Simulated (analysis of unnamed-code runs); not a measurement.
# Configuration-coordinate diagram: In_Na in NaCl

In on a Na site (In_Na) in NaCl (Fm3̄m), neutral, in a supercell of 64 atoms. The excited state was held by fixing the occupations (ΔSCF, PBEsol). Points are runs on the straight line between the two relaxed structures, lines harmonic fits. The two panels have one scale, with a break between them.

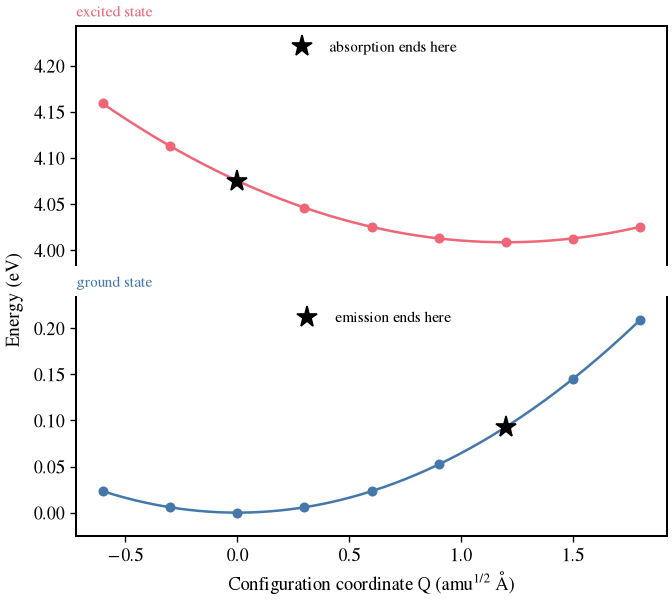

The two minima lie 1.20 amu¹ᐟ² Å apart, and the upper one is 4.01 eV higher. Absorption, straight up from the ground state's minimum, takes 4.07 eV and emission gives back 3.92 eV, so the Stokes shift is 0.16 eV. The zero-phonon line between the minima is at 4.01 eV. The curvatures amount to vibrations of 23 meV below and 20 meV above; with the relaxation energies of 0.09 and 0.07 eV this gives Huang–Rhys factors of 4.0 and 3.4. One effective coordinate stands for all vibrations here.

Values given without a source come from calculations.

Measured cost of this study's runs, whether or not they are used above, all on 4 threads of Arm Neoverse V2, shared host:

| run | level | formula | atoms | charge | k-mesh | cutoff | runs | wall time |
| --- | --- | --- | --- | --- | --- | --- | --- | --- |
| relaxation of atoms | PBEsol | Na31InCl32 | 64 | 0 | 1×1×1 | 420 eV | 1 | 28 s |
| relaxation of atoms | PBEsol, spin-polarised | Na31InCl32 | 64 | +1 | 1×1×1 | 420 eV | 1 | 66 s |
| write-host-input (post-processing) | PBEsol | NaCl | 2 | 0 | – | – | 2 | 0.39 to 0.63 s each |
| SCF | PBEsol | NaCl | 8 in the unit cell | 0 | 1×1×1 | 420 eV | 1 | 12 s |
| SCF, from a saved state | PBEsol | Na31InCl32 | 64 | 0 | 1×1×1 | 420 eV | 2 | 7.3 to 12 s each |
| SCF and fields at the nuclei, from a saved state | PBEsol, spin-polarised | Na31InCl32 | 64 | +1 | 1×1×1 | 420 eV | 1 | 20 s |
| SCF | PBEsol | NaCl | 64 | 0 | 1×1×1 | 420 eV | 1 | 12 s |
| SCF and bands | PBEsol | NaCl | 2 | 0 | 9×9×9 | 420 eV | 1 | 0.55 s |
| place-levels (post-processing) | PBEsol | Na31InCl32 | 64 | 0 | – | – | 1 | 0.19 s |
| SCF, from a saved state | PBEsol, spin-polarised | Na31InCl32 | 64 | 0 | 1×1×1 | 420 eV | 22 | 3.3 to 49 s each |
| relaxation of atoms, from a saved state | PBEsol, spin-polarised | Na31InCl32 | 64 | 0 | 1×1×1 | 420 eV | 1 | 64 s |

Each time is that of one step. Some steps read the files of earlier runs, which need not all be listed here.
